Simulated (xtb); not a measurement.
# Geometry relaxation of SiPH5 (part 1 of 3)

SiPH5, computed with GFN2-xTB (xtb 6.7.1).

The geometry comes from this level: GFN2-xTB.

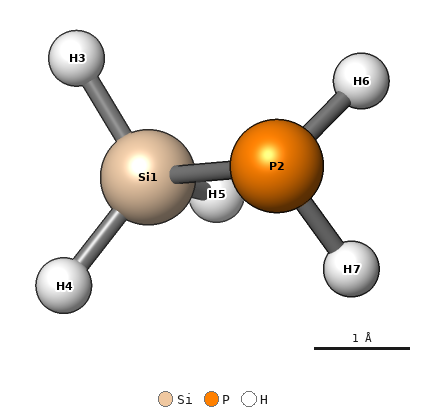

*The input geometry (ball-and-stick view, seen at a tilt; atoms are numbered from 1 in the order of the input).*

Bond lengths as drawn: H–P 1.38 Å, H–Si 1.46 Å and P–Si 2.23 Å.

The input (input.xyz):
```
7
H5PSi
Si    -0.640830    -0.361550    -0.395920
P      1.061310    -0.009120     1.007680
H     -1.825500    -0.602940     0.426340
H     -0.298920    -1.544330    -1.184630
H     -0.890510     0.768910    -1.293660
H      0.664680     1.260240     1.387120
H      1.929760     0.488790     0.053060
```

Launch command:
```bash
xtb input.xyz --ohess vtight --parallel 1 > xtb.out 2> xtb.err
```

What the program printed:
```
* xtb version 6.7.1
   ID    Z sym.   atoms
    1   14 Si     1
    2   15 P      2
    3    1 H      3-7

           -------------------------------------------------
          |                Calculation Setup                |
           -------------------------------------------------

          program call               : xtb input.xyz --ohess vtight --parallel 1
          coordinate file            : input.xyz
          omp threads                :                     1

           -------------------------------------------------
          |                 G F N 2 - x T B                 |
           -------------------------------------------------

      * Hamiltonian:
        H0-scaling (s, p, d)           1.850000    2.230000    2.230000
        zeta-weighting                 0.500000
      * Dispersion:
        s8                             2.700000
        a1                             0.520000
        a2                             5.000000
        s9                             5.000000
      * Repulsion:
        kExp                           1.500000    1.000000
        rExp                           1.000000
      * Coulomb:
        alpha                          2.000000
        third order                    shell-resolved
        anisotropic                    true
        a3                             3.000000
        a5                             4.000000
        cn-shift                       1.200000
        cn-exp                         4.000000
        max-rad                        5.000000

          ...................................................
          :                      SETUP                      :
          :.................................................:
          :  # basis functions                  25          :
          :  # atomic orbitals                  23          :
          :  # shells                           11          :
          :  # electrons                        14          :
          :  max. iterations                   250          :
          :  Hamiltonian                  GFN2-xTB          :
          :  restarted?                      false          :
          :  GBSA solvation                  false          :
          :  PC potential                    false          :
          :  electronic temp.          300.0000000     K    :
          :  accuracy                    1.0000000          :
          :  -> integral cutoff          0.2500000E+02      :
          :  -> integral neglect         0.1000000E-07      :
          :  -> SCF convergence          0.1000000E-05 Eh   :
          :  -> wf. convergence          0.1000000E-03 e    :
          :  Broyden damping             0.4000000          :
          :  net charge                          0          :
          :  unpaired electrons                  0          :
          ...................................................

 iter      E             dE          RMSdq      gap      omega  full diag
   1     -6.7420906 -0.674209E+01  0.731E+00    4.74       0.0  T
   2     -6.8409855 -0.988949E-01  0.236E+00    4.59       1.0  T
   3     -6.8431210 -0.213550E-02  0.167E+00    4.80       1.0  T
   4     -6.8435665 -0.445490E-03  0.625E-01    4.78       1.0  T
   5     -6.8434161  0.150412E-03  0.590E-01    4.81       1.0  T
   6     -6.8436627 -0.246636E-03  0.119E-01    4.77       1.0  T
   7     -6.8436689 -0.621240E-05  0.451E-02    4.77       1.0  T
   8     -6.8436691 -0.205845E-06  0.148E-02    4.77       2.6  T
   9     -6.8436690  0.135458E-06  0.115E-02    4.77       3.3  T
  10     -6.8436692 -0.208481E-06  0.218E-03    4.77      17.3  T
  11     -6.8436692 -0.280922E-08  0.102E-03    4.77      37.2  T
  12     -6.8436692 -0.112951E-08  0.811E-05    4.77     466.0  T
  13     -6.8436692 -0.566658E-11  0.312E-05    4.77    1212.7  T

   *** convergence criteria satisfied after 13 iterations ***

         #    Occupation            Energy/Eh            Energy/eV
      -------------------------------------------------------------
         1        2.0000           -0.7364154             -20.0389
         2        2.0000           -0.6317720             -17.1914
         3        2.0000           -0.4683882             -12.7455
         4        2.0000           -0.4508638             -12.2686
         5        2.0000           -0.4415827             -12.0161
         6        2.0000           -0.4317091             -11.7474
         7        2.0000           -0.3850478             -10.4777 (HOMO)
         8                         -0.2098469              -5.7102 (LUMO)
         9                         -0.2084147              -5.6713
        10                         -0.1907394              -5.1903
        11                         -0.1870127              -5.0889
        12                         -0.1433569              -3.9009
       ...                                ...                  ...
        23                          0.9768094              26.5803
      -------------------------------------------------------------
                  HL-Gap            0.1752009 Eh            4.7675 eV
             Fermi-level           -0.2974473 Eh           -8.0940 eV

 SCC (total)                   0 d,  0 h,  0 min,  0.003 sec
 SCC setup                      ...        0 min,  0.000 sec (  2.280%)
 Dispersion                     ...        0 min,  0.000 sec (  0.909%)
 classical contributions        ...        0 min,  0.000 sec (  0.369%)
 integral evaluation            ...        0 min,  0.000 sec ( 16.948%)
 iterations                     ...        0 min,  0.001 sec ( 55.362%)
 molecular gradient             ...        0 min,  0.001 sec ( 22.367%)
 printout                       ...        0 min,  0.000 sec (  1.512%)

         :::::::::::::::::::::::::::::::::::::::::::::::::::::
         ::                     SUMMARY                     ::
         :::::::::::::::::::::::::::::::::::::::::::::::::::::
         :: total energy              -6.788110937739 Eh    ::
         :: gradient norm              0.000840834744 Eh/a0 ::
         :: HOMO-LUMO gap              4.767459175544 eV    ::
         ::.................................................::
         :: SCC energy                -6.843668481307 Eh    ::
         :: -> isotropic ES            0.013576864682 Eh    ::
         :: -> anisotropic ES          0.000596884111 Eh    ::
         :: -> anisotropic XC          0.003361567673 Eh    ::
         :: -> dispersion             -0.003397703957 Eh    ::
         :: repulsion energy           0.055557543568 Eh    ::
         :: add. restraining           0.000000000000 Eh    ::
         :: total charge              -0.000000000000 e     ::
         :::::::::::::::::::::::::::::::::::::::::::::::::::::

      -----------------------------------------------------------
     |                   =====================                   |
     |                        A N C O P T                        |
     |                   =====================                   |
     |               Approximate Normal Coordinate               |
     |                Rational Function Optimizer                |
      -----------------------------------------------------------
      -----------------------------------------------------------
     |                   =====================                   |
     |                        A N C O P T                        |
     |                   =====================                   |
     |               Approximate Normal Coordinate               |
     |                Rational Function Optimizer                |
      -----------------------------------------------------------

          ...................................................
          :                      SETUP                      :
          :.................................................:
          :   optimization level         verytight          :
          :   max. optcycles                   200          :
          :   ANC micro-cycles                  20          :
          :   degrees of freedom                15          :
          :.................................................:
          :   RF solver                   davidson          :
          :   write xtbopt.log                true          :
          :   linear?                        false          :
          :   energy convergence         0.1000000E-06 Eh   :
          :   grad. convergence          0.2000000E-03 Eh/α :
          :   maxmium RF displ.          1.0000000          :
          :   Hlow (freq-cutoff)         0.1000000E-01      :
          :   Hmax (freq-cutoff)         5.0000000          :
          :   S6 in model hess.         20.0000000          :
          ...................................................

generating ANC from exact Hessian ...
Using Lindh-Hessian (1995)
 Shifting diagonal of input Hessian by    9.7977321749190549E-003
 Lowest  eigenvalues of input Hessian
    0.000000    0.000000    0.000000    0.000000    0.000000    0.000000
    0.010000    0.011776    0.012414    0.014192    0.014450    0.028659
    0.033845    0.034239    0.047385    0.132006    0.366000    0.590276
 Highest eigenvalues
    0.132006    0.366000    0.590276    0.602429    0.687199    0.699317

........................................................................
.............................. CYCLE    1 ..............................
........................................................................

 iter      E             dE          RMSdq      gap      omega  full diag
   1     -6.8436692 -0.684367E+01  0.167E-05    4.77       0.0  T
   2     -6.8436692 -0.351719E-12  0.440E-06    4.77    8597.5  T
   3     -6.8436692 -0.595080E-13  0.276E-06    4.77   13672.9  T
     SCC iter.                  ...        0 min,  0.000 sec
     gradient                   ...        0 min,  0.001 sec
 * total energy  :    -6.7881109 Eh     change       -0.4307665E-12 Eh
   gradient norm :     0.0008409 Eh/α   predicted     0.0000000E+00 (-100.00%)
   displ. norm   :     0.0247025 α      lambda       -0.8698094E-05
   maximum displ.:     0.0150026 α      in ANC's #5, #6, #9, ...

........................................................................
.............................. CYCLE    2 ..............................
........................................................................

 iter      E             dE          RMSdq      gap      omega  full diag
   1     -6.8434553 -0.684346E+01  0.805E-02    4.75       0.0  T
   2     -6.8434557 -0.443601E-06  0.493E-02    4.75       1.0  T
   3     -6.8434557  0.233817E-08  0.128E-02    4.75       3.0  T
   4     -6.8434558 -0.692540E-07  0.541E-03    4.75       7.0  T
   5     -6.8434558 -0.469098E-08  0.281E-03    4.75      13.4  T
   6     -6.8434558 -0.873515E-09  0.442E-04    4.75      85.5  T
   7     -6.8434558 -0.405143E-10  0.176E-04    4.75     214.4  T
     SCC iter.                  ...        0 min,  0.001 sec
     gradient                   ...        0 min,  0.001 sec
 * total energy  :    -6.7881043 Eh     change        0.6597220E-05 Eh
   gradient norm :     0.0015068 Eh/α   predicted    -0.4349640E-05 (-165.93%)
   displ. norm   :     0.0189919 α      lambda       -0.1217377E-04
   maximum displ.:     0.0133334 α      in ANC's #5, #6, #4, ...

........................................................................
.............................. CYCLE    3 ..............................
........................................................................

 iter      E             dE          RMSdq      gap      omega  full diag
   1     -6.8436137 -0.684361E+01  0.672E-02    4.77       0.0  T
   2     -6.8436139 -0.286512E-06  0.420E-02    4.76       1.0  T
   3     -6.8436139  0.322403E-08  0.105E-02    4.76       3.6  T
   4     -6.8436140 -0.490882E-07  0.447E-03    4.76       8.5  T
   5     -6.8436140 -0.553446E-08  0.209E-03    4.76      18.1  T
   6     -6.8436140 -0.239731E-09  0.351E-04    4.76     107.8  T
   7     -6.8436140 -0.223590E-10  0.146E-04    4.76     258.1  T
     SCC iter.                  ...        0 min,  0.001 sec
     gradient                   ...        0 min,  0.001 sec
 * total energy  :    -6.7881127 Eh     change       -0.8332446E-05 Eh
   gradient norm :     0.0003262 Eh/α   predicted    -0.6089494E-05 ( -26.92%)
   displ. norm   :     0.0125595 α      lambda       -0.2151857E-05
   maximum displ.:     0.0083222 α      in ANC's #4, #9, #5, ...

........................................................................
.............................. CYCLE    4 ..............................
........................................................................
```

Time and hardware: the xtb run behind this (7 atoms in its input) took 0.11 s of wall time on one thread of Intel Xeon 6975P-C (Granite Rapids). The host was shared with other jobs, which can slow a run.
